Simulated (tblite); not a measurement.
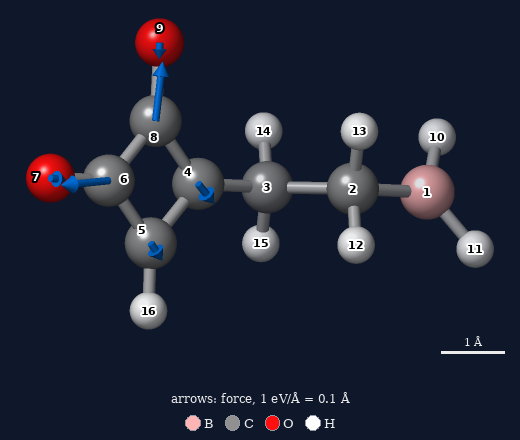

Starting geometry of C6H7BO2 with the computed forces as blue arrows. A ball-and-stick model, seen at a tilt.

All numbers below come from GFN2-xTB geometry optimisation, gas phase (tblite 0.8.0). 

Question: What follows when this structure is relaxed?

Answer: It isn't relaxed: the largest force vector, on C6, is 10.33 eV/Å. The final displacements have little in common with the starting forces (cosine between the two patterns 0.07). The energy falls by 1.190 eV in 148 geometry steps. H11 moves most after the best rigid fit: 1.27 Å. By element the largest moves are H 1.27 Å, O 0.96 Å, C 0.44 Å, B 0.14 Å. Among the contacts that change: C6–C8 1.379 → 1.547 Å, C4–C8 1.383 → 1.499 Å, C5–C6 1.379 → 1.481 Å, C6–O7 1.265 → 1.195 Å. Among the angles between lasting bonds that change: H12–C2–H13 110.4° → 104.5°, B1–C2–C3 110.5° → 116.4°, C4–C5–C6 89.8° → 94.3°. Groups turn about B1–C2 by about 55°, C3–C4 by about 35°. Cost: 1.5 s on 1 thread of Arm Neoverse N1, on a shared host.
